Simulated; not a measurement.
# Run report: C$_{3}$H$_{12}$GaN, frequency calculation

- system: C$_{3}$H$_{12}$GaN, SMILES C[Ga-](C)(C)[NH3+]
- method: HF/3-21G, RHF

The geometry was optimised with HF/3-21G. Figures and captions count atoms from 1; the log counts them from 0 in places.

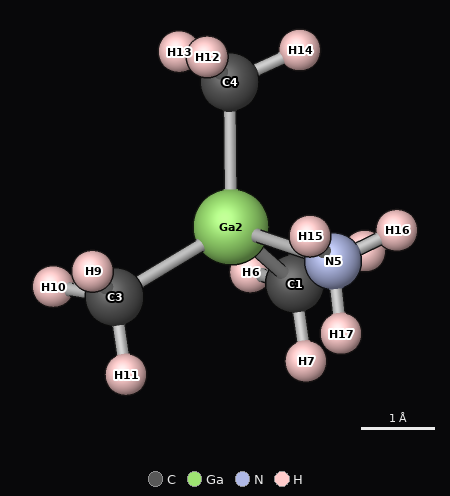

Fig. 1: The input geometry (ball-and-stick view, seen at a tilt; atoms are numbered from 1 in the order of the input). Sticks mark near contacts.

## Key numbers

```json
{"quantity": "outcome", "value": "converged"}
{"quantity": "total energy", "value": "−2088.005340 hartree"}
{"quantity": "basis functions", "value": "83"}
{"quantity": "largest force", "value": "0.001 eV/Å"}
{"quantity": "zero-point energy", "value": "0.154825 hartree"}
{"quantity": "dipole moment", "value": "5.46 D"}
{"quantity": "wavenumbers, lowest and highest", "value": "28 and 3723 cm⁻¹"}
{"quantity": "hardware", "value": "1 thread of Intel Xeon (Granite Rapids), 32 GiB of memory available, shared host"}
{"quantity": "wall time", "value": "1.9 min"}
{"quantity": "peak memory", "value": "0.2 GiB"}
```

## The input
```yaml
crystal:
  periodic: [false, false, false]
  atoms:
    - {symbol: C, position_ang: [-0.731980, 0.774843, -1.776543]}
    - {symbol: Ga, position_ang: [0.115004, -0.115831, -0.182656]}
    - {symbol: C, position_ang: [2.026712, 0.371568, 0.216060]}
    - {symbol: C, position_ang: [-0.429050, -2.018359, 0.185517]}
    - {symbol: "N", position_ang: [-0.870114, 0.876425, 1.382014]}
    - {symbol: H, position_ang: [-0.323264, 0.367930, -2.699628]}
    - {symbol: H, position_ang: [-0.551676, 1.849162, -1.801713]}
    - {symbol: H, position_ang: [-1.810133, 0.622692, -1.818274]}
    - {symbol: H, position_ang: [2.355705, 0.015174, 1.191791]}
    - {symbol: H, position_ang: [2.692920, -0.074397, -0.520144]}
    - {symbol: H, position_ang: [2.200771, 1.446745, 0.184410]}
    - {symbol: H, position_ang: [-0.092670, -2.369565, 1.160610]}
    - {symbol: H, position_ang: [0.006666, -2.687052, -0.554560]}
    - {symbol: H, position_ang: [-1.508170, -2.162345, 0.140005]}
    - {symbol: H, position_ang: [-0.539389, 0.517231, 2.265928]}
    - {symbol: H, position_ang: [-1.864592, 0.719978, 1.303004]}
    - {symbol: H, position_ang: [-0.676730, 1.865850, 1.324198]}
basis:
  gaussian: {orbitals: 3-21G.json}
phonons: {temperatures: {t_min: 298.15, t_max: 298.15, t_step: 1}}
hamiltonian: {xc: hf}
```

Run as:
```bash
dft run molecule.yaml --threads 1 --pin off --max-ram 3480MiB --events-out events.jsonl --progress --plain --runs-dir runs
```

## Log
```
Functional definition: HF
  name "HF"
  exchange = exact_x
  correlation = 0
1031 factors; integrals over basis functions are off by at most 5.4e-4 eV
mean field evaluation 1: about -56814.0760 eV, gradient 3.7e1 eV
mean field evaluation 2: about -56814.0775 eV, gradient 3.7e1 eV
mean field evaluation 4: about -56817.4996 eV, gradient 2.3e0 eV
mean field evaluation 8: about -56817.5198 eV, gradient 2.5e-2 eV
mean field -56817.51979214 eV, -2088.0053400631 hartree, gradient 2.0e-5 eV, S^2 0.000000; 0 other end points of the search recorded, 0 dependent functions left out
the calculation of the forces begins
reference -56817.51979214 eV, -2088.0053400631 hartree; 34, 34 occupied and 49, 49 virtual orbitals, 1031 factors
these checks for a lower state are left out or cut short: stability, starts, cluster_reference, orbital_swaps, neighbouring_geometries, increment
1031 factors; integrals over basis functions are off by at most 5.4e-4 eV
mean field evaluation 16: about -56817.5196 eV, gradient 1.0e-6 eV
mean field -56817.51963840 eV, -2088.0053344132 hartree, gradient 1.0e-6 eV, S^2 0.000000; 0 other end points of the search recorded, 0 dependent functions left out
[... from here on the field's lines of each further geometry are left out, up to the last ...]
the calculation of the forces begins
reference -56817.51977608 eV, -2088.0053394729 hartree; 34, 34 occupied and 49, 49 virtual orbitals, 1031 factors
these checks for a lower state are left out or cut short: stability, starts, cluster_reference, orbital_swaps, neighbouring_geometries, increment
1031 factors; integrals over basis functions are off by at most 5.4e-4 eV
mean field -56817.51977522 eV, -2088.0053394413 hartree, gradient 1.0e-6 eV, S^2 0.000000; 0 other end points of the search recorded, 0 dependent functions left out
the calculation of the forces begins
reference -56817.51977522 eV, -2088.0053394413 hartree; 34, 34 occupied and 49, 49 virtual orbitals, 1031 factors
Total energy: -56817.51979214 eV, -2088.0053400631 hartree
Atom 0 at    -0.731980     0.774843    -1.776543 Å, force    -0.000040     0.000040    -0.000102 eV/Å
Atom 1 at     0.115004    -0.115831    -0.182656 Å, force    -0.000304     0.000240     0.000436 eV/Å
Atom 2 at     2.026712     0.371568     0.216060 Å, force     0.000112    -0.000016     0.000003 eV/Å
Atom 3 at    -0.429050    -2.018359     0.185517 Å, force     0.000005    -0.000094    -0.000014 eV/Å
Atom 4 at    -0.870114     0.876425     1.382014 Å, force    -0.000092     0.000047     0.000095 eV/Å
Atom 5 at    -0.323264     0.367930    -2.699628 Å, force     0.000113    -0.000100    -0.000146 eV/Å
Atom 6 at    -0.551676     1.849162    -1.801713 Å, force     0.000045    -0.000033     0.000084 eV/Å
Atom 7 at    -1.810133     0.622692    -1.818274 Å, force     0.000036    -0.000036     0.000103 eV/Å
Atom 8 at     2.355705     0.015174     1.191791 Å, force    -0.000121    -0.000017     0.000012 eV/Å
Atom 9 at     2.692920    -0.074397    -0.520144 Å, force     0.000059    -0.000075    -0.000168 eV/Å
Atom 10 at     2.200771     1.446745     0.184410 Å, force    -0.000081    -0.000002    -0.000015 eV/Å
Atom 11 at    -0.092670    -2.369565     1.160610 Å, force     0.000028     0.000085     0.000012 eV/Å
Atom 12 at     0.006666    -2.687052    -0.554560 Å, force     0.000107    -0.000104    -0.000154 eV/Å
Atom 13 at    -1.508170    -2.162345     0.140005 Å, force     0.000001     0.000119    -0.000015 eV/Å
Atom 14 at    -0.539389     0.517231     2.265928 Å, force    -0.000282     0.000326    -0.000469 eV/Å
Atom 15 at    -1.864592     0.719978     1.303004 Å, force     0.000622     0.000162     0.000173 eV/Å
Atom 16 at    -0.676730     1.865850     1.324198 Å, force    -0.000208    -0.000542     0.000166 eV/Å
Dipole moment:    -0.534115     0.537994     0.848346 e Å
Vibrations: 28.32 94.13 100.87 100.94 134.10 134.11 169.37 169.37 174.64 379.23 549.99 581.61 581.62 632.55 632.56 669.65 779.01 779.01 821.73 823.17 823.18 1385.54 1411.23 1411.24 1424.17 1625.40 1625.40 1630.94 1635.64 1637.77 1637.77 1849.70 1849.70 3142.36 3142.37 3144.61 3191.82 3194.51 3194.52 3205.65 3205.66 3208.50 3601.16 3722.81 3722.84 cm⁻¹, zero-point energy 4.213014 eV
```

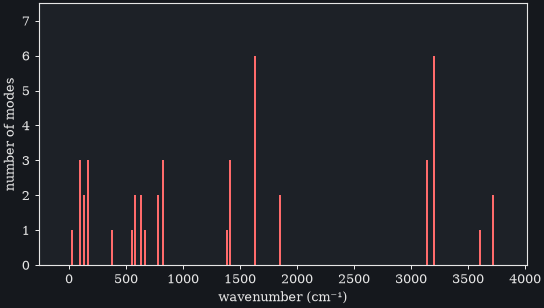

Fig. 2: Harmonic vibrational wavenumbers from the force constants; neighbouring modes closer than 17 cm⁻¹ are counted in one stick. 45 modes from 28 to 3723 cm⁻¹, none imaginary.

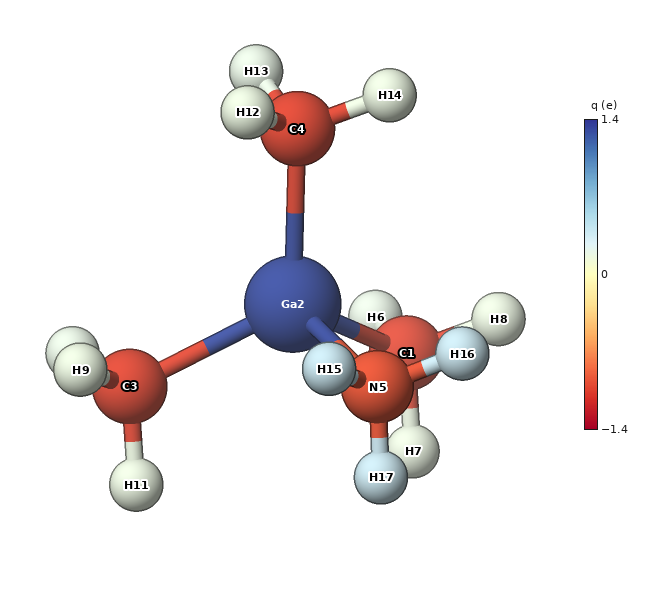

Fig. 3: Mulliken charges, as the colour of each atom (ball-and-stick view, seen at a tilt; atoms are numbered from 1 in the order of the input). By element: C −1.02, Ga +1.30, N −0.94 and H +0.17 to +0.38 e.
